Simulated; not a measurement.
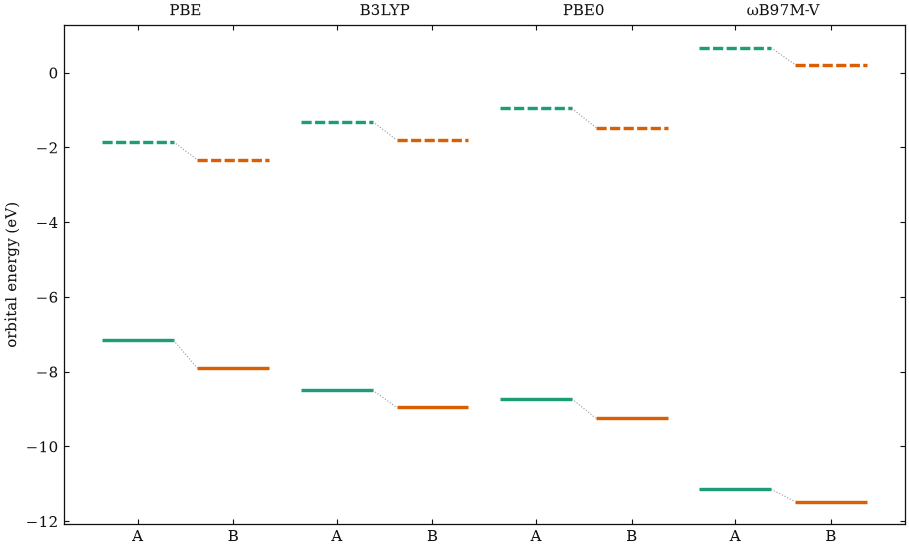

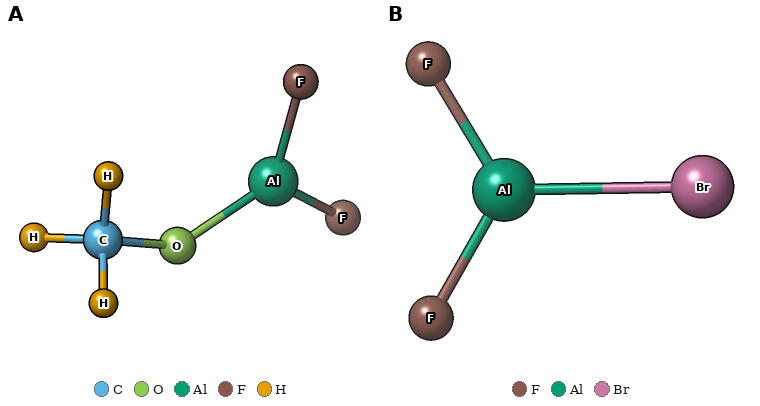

One change: A, CH₃AlF₂O (SMILES C[O][Al]([F])[F]), becomes B, AlBrF₂ (SMILES [F][Al]([F])[Br]). CH₃O (bound through O) on Al is replaced by Br. HOMO (solid) and LUMO (dashed) computed in def2-TZVPP at PBE0-D4/def2-TZVP geometries, both minima by their frequencies, gas phase. Empty levels above zero depend strongly on the basis.

> What does the change do to HOMO and LUMO?

PBE: the HOMO falls by 0.75 eV, the LUMO falls by 0.48 eV, and the separation goes from 5.31 to 5.57 eV. B3LYP: the HOMO falls by 0.46 eV, the LUMO falls by 0.49 eV, and the separation goes from 7.19 to 7.16 eV. PBE0: the HOMO falls by 0.52 eV, the LUMO falls by 0.51 eV, and the separation goes from 7.77 to 7.78 eV. ωB97M-V: the HOMO falls by 0.33 eV, the LUMO falls by 0.45 eV, and the separation goes from 11.81 to 11.69 eV.

> Do the functionals agree on the effect?

They agree on the direction for both levels; the HOMO shift lies between −0.75 and −0.33 eV and the LUMO shift between −0.51 and −0.45 eV, while the separations themselves differ by up to 6.5 eV between functionals.

Caveats: one conformer of each flexible molecule.
